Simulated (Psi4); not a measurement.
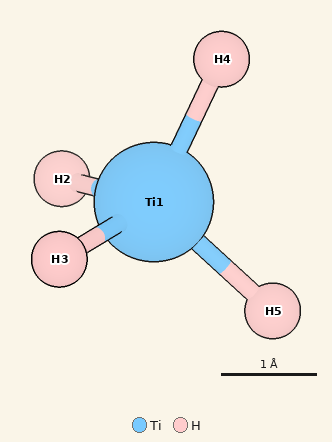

Fig. 1: The input geometry (ball-and-stick view, seen at a tilt; atoms are numbered from 1 in the order of the input). Sticks mark near contacts. Bond lengths as drawn: H–Ti 1.73 Å.

## Run report: TiH4, excited-state calculation (part 1 of 2)

- system: TiH4, SMILES [H][Ti]([H])([H])[H]
- method: EOM-CCSD/def2-SV(P), RHF (Psi4 1.11)

The geometry comes from this level: GFN2-xTB.

Input file (job.py)
```python
import psi4

psi4.set_memory('1600 MB')
psi4.set_num_threads(1)
psi4.set_output_file('psi4.out', False)

mol = psi4.geometry("""
Ti    -0.000010    -0.000210    -0.000150
H      0.010960    -0.016820     1.730970
H      1.628940     0.010440    -0.586290
H     -0.824250     1.416520    -0.557510
H     -0.815640    -1.409940    -0.587010
units angstrom
symmetry c1
""")

options = {'basis': 'def2-SV(P)', 'puream': True, 'scf_type': 'pk', 'num_frozen_docc': 5, 'roots_per_irrep': [2]}
psi4.set_options(options)

e = psi4.energy('eom-ccsd')
print('E =', round(e, 9))
```

Command:
```bash
python job.py
```

The program's output
```
Psi4 1.11 release

   => Loading Basis Set <=

    Name: DEF2-SV(P)
    Role: ORBITAL
    Keyword: BASIS

         ---------------------------------------------------------
                                   SCF
                              RHF Reference
                        1 Threads,   1525 MiB Core
         ---------------------------------------------------------

  ==> Geometry <==

    Molecular point group: c1
    Full point group: C1

    Geometry (in Angstrom), charge = 0, multiplicity = 1:

       Center              X                  Y                   Z               Mass
    ------------   -----------------  -----------------  -----------------  -----------------
         TI          -0.000000969450    -0.000020164550    -0.000014735633    47.947941980000
         H            0.010969030550    -0.016630164550     1.731105264367     1.007825032230
         H            1.628949030550     0.010629835450    -0.586154735633     1.007825032230
         H           -0.824240969450     1.416709835450    -0.557374735633     1.007825032230
         H           -0.815630969450    -1.409750164550    -0.586874735633     1.007825032230

  Running in c1 symmetry.

  Rotational constants: A =      2.09376  B =      2.09311  C =      2.09170 [cm^-1]
  Rotational constants: A =  62769.22173  B =  62749.85813  C =  62707.54098 [MHz]
  Nuclear repulsion =   28.021838281682800

  Charge       = 0
  Multiplicity = 1
  Electrons    = 26
  Nalpha       = 13
  Nbeta        = 13

  ==> Algorithm <==

  SCF Algorithm Type is PK.
  DIIS enabled.
  MOM disabled.
  Fractional occupation disabled.
  Guess Type is SAD.
  Energy threshold   = 1.00e-08
  Density threshold  = 1.00e-08
  Integral threshold = 1.00e-12

  ==> Primary Basis <==

  Basis Set: DEF2-SV(P)
    Blend: DEF2-SV(P)
    Number of shells: 18
    Number of basis functions: 32
    Number of Cartesian functions: 34
    Spherical Harmonics?: true
    Max angular momentum: 2

  ==> Integral Setup <==

  Using in-core PK algorithm.
   Calculation information:
      Number of atoms:                   5
      Number of AO shells:              18
      Number of primitives:             44
      Number of atomic orbitals:        34
      Number of basis functions:        32

      Integral cutoff                 1.00e-12
      Number of threads:                 1

  Performing in-core PK
  Using 279312 doubles for integral storage.
  We computed 14706 shell quartets total.
  Whereas there are 14706 unique shell quartets.

  ==> DiskJK: Disk-Based J/K Matrices <==

    J tasked:                  Yes
    K tasked:                  Yes
    wK tasked:                  No
    Memory [MiB]:             1144
    Schwarz Cutoff:          1E-12

  Minimum eigenvalue in the overlap matrix is 3.5939654106E-02.
  Reciprocal condition number of the overlap matrix is 9.3898505090E-03.
    Using symmetric orthogonalization.

  ==> Pre-Iterations <==

  SCF Guess: Superposition of Atomic Densities via on-the-fly atomic UHF (no occupation information).

   -------------------------
    Irrep   Nso     Nmo
   -------------------------
     A         32      32
   -------------------------
    Total      32      32
   -------------------------

  ==> Iterations <==

                        Total Energy        Delta E     RMS |[F,P]|

   @RHF iter SAD:  -849.56773858044630   -8.49568e+02   0.00000e+00
   @RHF iter   1:  -850.24802617226976   -6.80288e-01   1.21390e-02 ADIIS/DIIS
   @RHF iter   2:  -850.31447333349377   -6.64472e-02   1.43752e-02 ADIIS/DIIS
   @RHF iter   3:  -850.45155707179026   -1.37084e-01   9.44889e-04 ADIIS/DIIS
   @RHF iter   4:  -850.45233049313492   -7.73421e-04   2.61496e-04 ADIIS/DIIS
   @RHF iter   5:  -850.45239274866788   -6.22555e-05   3.05247e-05 DIIS
   @RHF iter   6:  -850.45239398227545   -1.23361e-06   6.62720e-06 DIIS
   @RHF iter   7:  -850.45239404481970   -6.25442e-08   5.18966e-07 DIIS
   @RHF iter   8:  -850.45239404532015   -5.00449e-10   8.86704e-08 DIIS
   @RHF iter   9:  -850.45239404532617   -6.02540e-12   6.81279e-09 DIIS
  Energy and wave function converged.

  ==> Post-Iterations <==

    Orbital Energies [Eh]
    ---------------------

    Doubly Occupied:

       1A   -183.533389     2A    -21.694639     3A    -18.068896
       4A    -18.068892     5A    -18.068890     6A     -3.052645
       7A     -1.965529     8A     -1.965519     9A     -1.965514
      10A     -0.475587    11A     -0.454337    12A     -0.454287
      13A     -0.454264

    Virtual:

      14A      0.036333    15A      0.036343    16A      0.036363
      17A      0.060471    18A      0.060504    19A      0.073709
      20A      0.256333    21A      0.256472    22A      0.256538
      23A      0.282631    24A      0.619320    25A      0.619324
      26A      0.619334    27A      0.706567    28A      0.706581
      29A      0.792134    30A      1.060264    31A      1.060346
      32A      1.060527

    Final Occupation by Irrep:
              A
    DOCC [    13 ]
    NA   [    13 ]
    NB   [    13 ]

  @RHF Final Energy:  -850.45239404532617

   => Energetics <=

    Nuclear Repulsion Energy =             28.0218382816828004
    One-Electron Energy =               -1216.5036918014077401
    Two-Electron Energy =                 338.0294594743986067
    Total Energy =                       -850.4523940453261730

Computation Completed

Properties will be evaluated at   0.000000,   0.000000,   0.000000 [a0]

Properties computed using the SCF density matrix

 Multipole Moments:

 ------------------------------------------------------------------------------------
     Multipole            Electronic (a.u.)      Nuclear  (a.u.)        Total (a.u.)
 ------------------------------------------------------------------------------------

 L = 1.  Multiply by 2.5417464519 to convert [e a0] to [Debye]
 Dipole X            :         -0.0000903            0.0000469           -0.0000434
 Dipole Y            :         -0.0015271            0.0009746           -0.0005525
 Dipole Z            :         -0.0011125            0.0007122           -0.0004003
 Magnitude           :                                                    0.0006837

 ------------------------------------------------------------------------------------

	total time  =          0 seconds =       0.00 minutes
 MINTS: Wrapper to libmints.

   Calculation information:
      Number of threads:                 1
      Number of atoms:                   5
      Number of AO shells:              18
      Number of SO shells:              18
      Number of primitives:             44
      Number of atomic orbitals:        34
      Number of basis functions:        32

      Number of irreps:                  1
      Integral cutoff                 1.00e-12
      Number of functions per irrep: [  32 ]

 OEINTS: Overlap, kinetic, potential, dipole, and quadrupole integrals
         stored in file 35.

      Computing two-electron integrals...done
      Computed 99865 non-zero two-electron integrals.
        Stored in file 33.

	Wfn Parameters:
	--------------------
	Wavefunction         = CCSD
	Number of irreps     = 1
	Number of MOs        = 32
	Number of active MOs = 27
	AO-Basis             = NONE
	Semicanonical        = false
	Reference            = RHF
	Print Level          = 1

	IRREP	# MOs	# FZDC	# DOCC	# SOCC	# VIRT	# FZVR
	-----	-----	------	------	------	------	------
	 A	   32	    5	    8	    0	    19	    0
	Transforming integrals...
	IWL integrals will be deleted.
	(OO|OO)...
	Presorting SO-basis two-electron integrals.
	Sorting File: SO Ints (nn|nn) nbuckets = 1
	Constructing frozen core operators
	Starting first half-transformation.
	Sorting half-transformed integrals.
	First half integral transformation complete.
	Starting second half-transformation.
	Two-electron integral transformation complete.
	(OO|OV)...
	Starting second half-transformation.
	Two-electron integral transformation complete.
	(OO|VV)...
	Starting second half-transformation.
	Two-electron integral transformation complete.
	(OV|OO)...
	Starting first half-transformation.
	Sorting half-transformed integrals.
	First half integral transformation complete.
	Starting second half-transformation.
	Two-electron integral transformation complete.
	(OV|OV)...
	Starting second half-transformation.
	Two-electron integral transformation complete.
	(OV|VV)...
	Starting second half-transformation.
	Two-electron integral transformation complete.
	(VV|OO)...
	Starting first half-transformation.
	Sorting half-transformed integrals.
	First half integral transformation complete.
	Starting second half-transformation.
	Two-electron integral transformation complete.
	(VV|OV)...
	Starting second half-transformation.
	Two-electron integral transformation complete.
	(VV|VV)...
	Starting second half-transformation.
	Two-electron integral transformation complete.
	Frozen core energy     =   -802.87417777328096

	Size of irrep 0 of <ab|cd> integrals:      0.130 (MW) /      1.043 (MB)
	Total:                                     0.130 (MW) /      1.043 (MB)

	Size of irrep 0 of <ia|bc> integrals:      0.055 (MW) /      0.439 (MB)
	Total:                                     0.055 (MW) /      0.439 (MB)

	Size of irrep 0 of tijab amplitudes:       0.023 (MW) /      0.185 (MB)
	Total:                                     0.023 (MW) /      0.185 (MB)

	Nuclear Rep. energy          =     28.02183828168280
	SCF energy                   =   -850.45239404532617
	One-electron energy          =   -129.62474636259464
	Two-electron energy          =     54.02469180886417
	Reference energy             =   -850.45239404532867

	total time  =          0 seconds =       0.00 minutes
            **************************
            *                        *
            *        CCENERGY        *
            *                        *
            **************************

    Nuclear Rep. energy (wfn)     =   28.021838281682800
    SCF energy          (wfn)     = -850.452394045326173
    Reference energy    (file100) = -850.452394045328674

    Input parameters:
    -----------------
    Wave function   =     CCSD
    Reference wfn   =     RHF
    Brueckner       =     No
    Memory (Mbytes) =     1600.0
    Maxiter         =     50
    R_Convergence   =     1.0e-07
    E_Convergence   =     1.0e-06
    Restart         =     Yes
    DIIS            =     Yes
    AO Basis        =     NONE
    ABCD            =     NEW
    Cache Level     =     2
    Cache Type      =     LOW
    Print Level     =     1
    Num. of threads =     1
    # Amps to Print =     10
    Print MP2 Amps? =     No
    Analyze T2 Amps =     No
    Print Pair Ener =     No
    Local CC        =     No
    SCS-MP2         =     False
    SCSN-MP2        =     False
    SCS-CCSD        =     False

MP2 correlation energy -0.2359688068709848
                Solving CC Amplitude Equations
                ------------------------------
  Iter             Energy              RMS        T1Diag      D1Diag    New D1Diag    D2Diag
  ----     ---------------------    ---------   ----------  ----------  ----------   --------
     0        -0.235968806870985    0.000e+00    0.000000    0.000000    0.000000    0.140119
     1        -0.253483099086899    9.215e-02    0.017339    0.039347    0.039347    0.154271
     2        -0.265138433308835    3.962e-02    0.016586    0.036972    0.036972    0.171050
     3        -0.270048013444119    2.133e-02    0.021894    0.049022    0.049022    0.181812
     4        -0.269946851771344    5.785e-03    0.023518    0.052746    0.052746    0.184276
     5        -0.269968586440236    1.790e-03    0.024051    0.054026    0.054026    0.184785
     6        -0.269952667893025    4.346e-04    0.024080    0.054106    0.054106    0.184767
     7        -0.269960347835926    1.173e-04    0.024087    0.054128    0.054128    0.184789
     8        -0.269960505005867    3.191e-05    0.024088    0.054133    0.054133    0.184792
     9        -0.269960574162444    8.920e-06    0.024087    0.054130    0.054130    0.184792
    10        -0.269960739180777    2.375e-06    0.024087    0.054130    0.054130    0.184793
    11        -0.269960709188428    6.942e-07    0.024087    0.054130    0.054130    0.184793
    12        -0.269960732881567    3.064e-07    0.024087    0.054130    0.054130    0.184793
    13        -0.269960728172718    1.329e-07    0.024087    0.054130    0.054130    0.184793
    14        -0.269960727419604    6.888e-08    0.024087    0.054130    0.054130    0.184793

    Iterations converged.

    Largest TIA Amplitudes:
              6   1        -0.0489617186
              7   0        -0.0390165421
              5   2         0.0363681313
              7   2        -0.0333113785
              5   0        -0.0330635570
              5   1        -0.0151792226
              6   2        -0.0147898627
              6  17        -0.0141683095
              7  16        -0.0141636750
              5  18        -0.0141629411

    Largest TIjAb Amplitudes:
      6   6   1   1        -0.0639382815
      7   7   0   0        -0.0448806248
      5   5   2   2        -0.0409321290
      7   7   2   2        -0.0385166581
      5   5   0   0        -0.0381397748
      1   1   3   3        -0.0345214089
      3   3   4   4        -0.0307695139
      6   7   1   0        -0.0299155830
      7   6   0   1        -0.0299155830
      5   7   0   0        -0.0294454068

    SCF energy       (wfn)                    = -850.452394045326173
    Reference energy (file100)                = -850.452394045328674

    Opposite-spin MP2 correlation energy      =   -0.181468233456584
    Same-spin MP2 correlation energy          =   -0.054500573414401
    Singles MP2 correlation energy            =   -0.000000000000000
    MP2 correlation energy                    =   -0.235968806870985
      * MP2 total energy                      = -850.688362852199703
```

Timing: the Psi4 run behind this (5 atoms in its input) took 2.5 s (wall time) on one thread of Intel Xeon 6975P-C (Granite Rapids). The host was shared with other jobs.
